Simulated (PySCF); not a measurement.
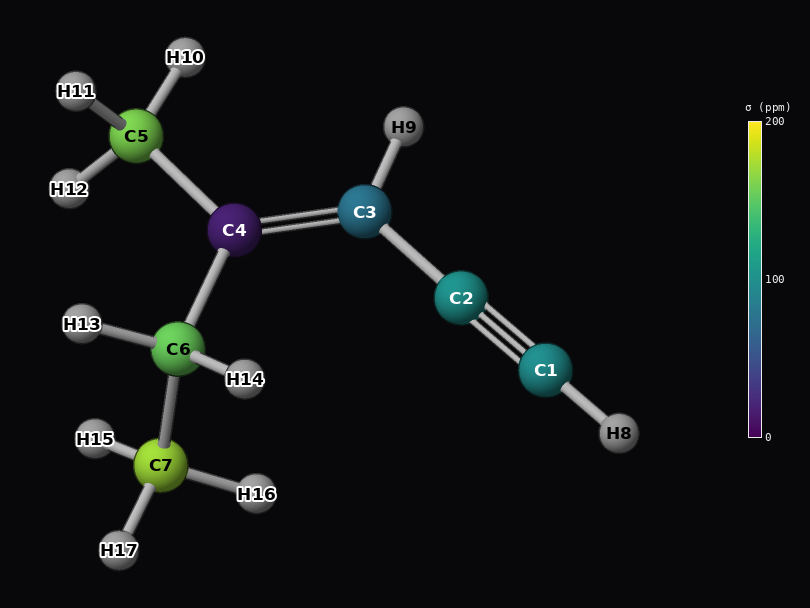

Atoms are coloured by their isotropic NMR shieldings (C only, the others grey). Geometry: an end point of a reaction path computed with GFN2-xTB. Level of theory: GIAO PBE0/pcSseg-1 NMR shielding, non-relativistic, gas phase (PySCF 2.14.0).

List the isotropic NMR shieldings of the C atoms.

```json
{"atom": "C1", "σ (ppm)": "96.9"}
{"atom": "C2", "σ (ppm)": "101.1"}
{"atom": "C3", "σ (ppm)": "76.9"}
{"atom": "C4", "σ (ppm)": "18.7"}
{"atom": "C5", "σ (ppm)": "160.9"}
{"atom": "C6", "σ (ppm)": "154.5"}
{"atom": "C7", "σ (ppm)": "171.6"}
```

The PBE0/pcSseg-1 NMR shielding run behind this (17 atoms in its input) took 16 s of wall time on one thread of AMD EPYC 7R13, with a peak memory of 0.79 GiB. The host was shared, so the time is rough.
